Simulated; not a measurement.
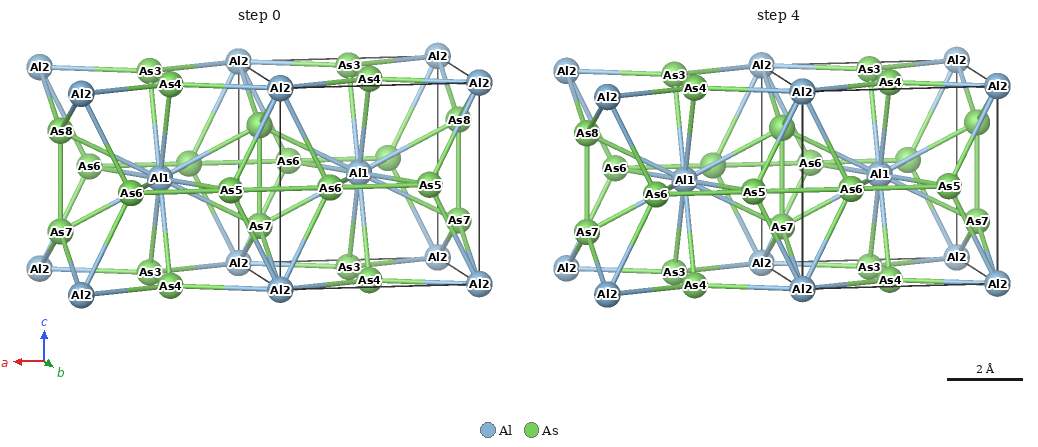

The structure of a crystal of AlAs₃ (a generated structure, set up in Pm-3n) before (left) and after (right) a relaxation, at one scale.

Style: ball-and-stick. Shown: the cell of the calculation, repeated 2 × 1 × 1 with one cell outlined, from a free direction.

Level of theory: DFT PBE, scalar-relativistic, plane waves, PAW.

Input file:
```yaml
crystal:
  lattice:
    - [5.43081776, 0.0, 0.0]
    - [0.0, 5.43081776, 0.0]
    - [0.0, 0.0, 5.43081776]
  atoms:
    - { symbol: Al, position: [0.5, 0.5, 0.5] }
    - { symbol: Al, position: [0.0, 0.0, 0.0] }
    - { symbol: As, position: [0.5, 0.25, 0.0] }
    - { symbol: As, position: [0.5, 0.75, 0.0] }
    - { symbol: As, position: [0.25, 0.0, 0.5] }
    - { symbol: As, position: [0.75, 0.0, 0.5] }
    - { symbol: As, position: [0.0, 0.5, 0.25] }
    - { symbol: As, position: [0.0, 0.5, 0.75] }
basis:
  ecutwfc: 420
kpoints:
  mp_grid: { grid: [8, 8, 8] }
hamiltonian:
  xc: pbe
scf:
  occupations: { method: gaussian, width: 0.1 }
output:
  forces: true
  stress: true
  eigenvalues: true
  write_density: true
  write_potential: true
  elf: true
  volumetric_format: npy
relax:
  adjacent_minimum: "off"
  f_tol: 0.01
  max_steps: 80
  cell: { stress_tol: 0.05 }
```

Command:
```bash
dft run input.yaml --threads 1 --pin off --max-ram 2560MiB --backend cpu --events-out ev --progress --plain --runs-dir out
```

> What changed between the two?

Over 3 accepted moves (4 points after the start) the energy falls by 15.6 meV per atom. All forces vanish by symmetry, so only the cell relaxes. Pressure: −4.02 GPa at the start and −0.03 GPa at the end. At 1 point the geometry stayed and the basis and grid were re-selected for the new cell (energy shift of 0.2 meV per atom at most each time). No atom moves by more than 0.005 Å relative to the cell. The drawn cell changes as follows: a = b = c 5.431 → 5.323 Å (−2.0 %); the volume changes by −5.8 %. Some distances before and after: Al1–As3 3.036 → 2.976 Å, As3–As4 2.715 → 2.661 Å. The space group stays Pm-3n (No. 223).

Run time: the PBE cell relaxation behind this (8 atoms in its input) needed 1.9 min of wall time on one thread of Arm Neoverse V1, with a peak memory of 0.54 GiB. The host was shared, so the time is rough. The program was a development build.
